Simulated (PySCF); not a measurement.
# Run report: C$_{4}$H$_{3}$ClP$_{2}$, NMR shielding calculation

- system: C$_{4}$H$_{3}$ClP$_{2}$, SMILES Clc1ccpcp1
- method: GIAO B3LYP/pcSseg-1 NMR shielding, non-relativistic, IEF-PCM acetone (PySCF 2.14.0)

The geometry comes from this level: GFN2-xTB. It belongs to a series of runs on one base structure; here: solvent acetone; B3LYP/pcSseg-1; conv 1e-06. Figures and captions count atoms from 1; the log counts them from 0 in places.

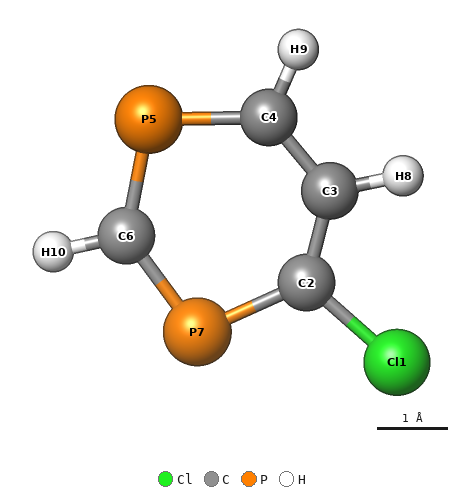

The structure as given in the input (ball-and-stick view, seen at a tilt; atoms are numbered from 1 in the order of the input). Bond lengths as drawn: C–C 1.38 Å, C–Cl 1.74 Å, C–H 1.08 to 1.09 Å and C–P 1.73 to 1.74 Å.

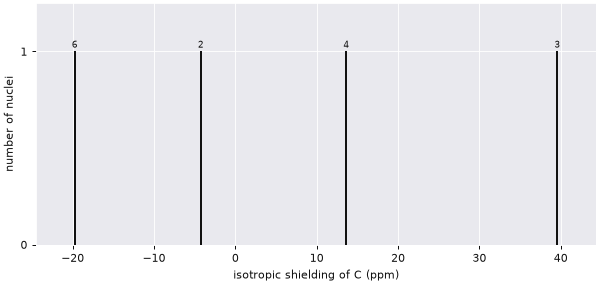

Isotropic shieldings of the carbon nuclei in this fixed geometry, labelled by atom number; shielding grows to the right, so chemical shift grows to the left. The least shielded is C6 (−19.7 ppm), the most shielded C3 (39.6 ppm).

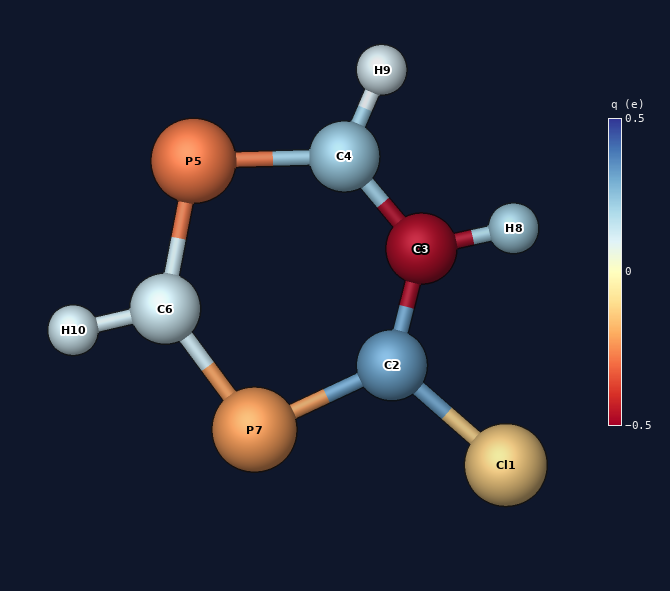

ESP-fitted charges, as the colour of each atom (ball-and-stick view, seen on its broad side; atoms are numbered from 1 in the order of the input). By element: Cl −0.13, C −0.47 to +0.31, P −0.27 to −0.22 and H +0.10 to +0.20 e.

The input that produced these results follows, with the program's output.

Input
```
{"job": {"kind": "nmr", "xc": "B3LYP", "basis": "pcSseg-1", "solvent": "acetone", "pop": true, "scf": {"conv": 1e-06}}, "charge": 0, "multiplicity": 1}
Cl    -2.046782    -2.202978     0.322302
C     -0.757263    -1.034362     0.276506
C     -1.115908     0.298876     0.342980
C     -0.248624     1.371636     0.321363
P      1.483555     1.351733     0.208290
C      1.835018    -0.339568     0.130448
P      0.830937    -1.745148     0.150706
H     -2.175544     0.512977     0.418104
H     -0.691215     2.358889     0.382019
H      2.894709    -0.567400     0.053519
```

The first line tells a small driver script what to run in PySCF; the rest is the geometry in Å.

Launched with:
```bash
OMP_NUM_THREADS=1 python <driver script> task.json out
```

The program's output
```
final grid: 96552 points
cycle   1  E = -1297.0664252604  dE =  1.060e+00  |g| = 3.658e-01  |ddm| = 3.594e+00
cycle   2  E = -1297.0181943072  dE =  4.823e-02  |g| = 5.493e-01  |ddm| = 7.868e-01
cycle   3  E = -1297.0988415321  dE = -8.065e-02  |g| = 7.477e-02  |ddm| = 5.420e-01
cycle   4  E = -1297.1000997665  dE = -1.258e-03  |g| = 3.655e-02  |ddm| = 1.129e-01
cycle   5  E = -1297.1004449408  dE = -3.452e-04  |g| = 1.372e-02  |ddm| = 5.375e-02
cycle   6  E = -1297.1004956285  dE = -5.069e-05  |g| = 2.300e-03  |ddm| = 1.631e-02
cycle   7  E = -1297.1004965498  dE = -9.212e-07  |g| = 1.113e-03  |ddm| = 3.417e-03
cycle   8  E = -1297.1004968651  dE = -3.153e-07  |g| = 2.738e-04  |ddm| = 1.170e-03
converged SCF energy = -1297.1004968651

GIAO shielding tensors (ppm)
atom      isotropic    diamagn.    paramagn.     s11        s22        s33       span
  0 Cl     625.037    1146.432    -521.395    438.800    513.148    923.162    484.363
  1 C       -4.240     260.367    -264.607   -156.063     31.256    112.088    268.151
  2 C       39.584     250.380    -210.796    -65.218     28.585    155.384    220.602
  3 C       13.642     261.007    -247.365   -149.361     19.427    170.861    320.222
  4 P       50.153     967.295    -917.141   -266.087   -107.142    523.689    789.776
  5 C      -19.743     264.955    -284.698   -244.498      7.132    178.136    422.634
  6 P       40.159     966.646    -926.487   -241.116    -79.850    441.442    682.559
  7 H       23.199      30.074      -6.875     17.594     22.784     29.221     11.627
  8 H       22.256      29.988      -7.732     19.885     20.018     26.865      6.981
  9 H       20.886      29.659      -8.773     14.971     20.902     26.786     11.815
```

Summary

```json
{"quantity": "outcome", "value": "converged"}
{"quantity": "total energy", "value": "−1297.100497 hartree"}
{"quantity": "HOMO", "value": "−6.91 eV"}
{"quantity": "LUMO", "value": "−2.36 eV"}
{"quantity": "dipole moment", "value": "1.72 D"}
{"quantity": "isotropic shielding, Cl", "value": "625.0 ppm"}
{"quantity": "isotropic shielding, C", "value": "−19.7 to 39.6 ppm"}
{"quantity": "isotropic shielding, P", "value": "40.2 to 50.2 ppm"}
{"quantity": "isotropic shielding, H", "value": "20.9 to 23.2 ppm"}
{"quantity": "hardware", "value": "1 CPU thread, shared host"}
{"quantity": "wall time", "value": "17 s"}
{"quantity": "peak memory", "value": "0.88 GiB"}
```

Settings chosen away from the usual ones: solvent acetone; B3LYP/pcSseg-1; conv 1e-06.

Hardware used: one thread of Arm Neoverse V1. The machine was shared with other jobs.
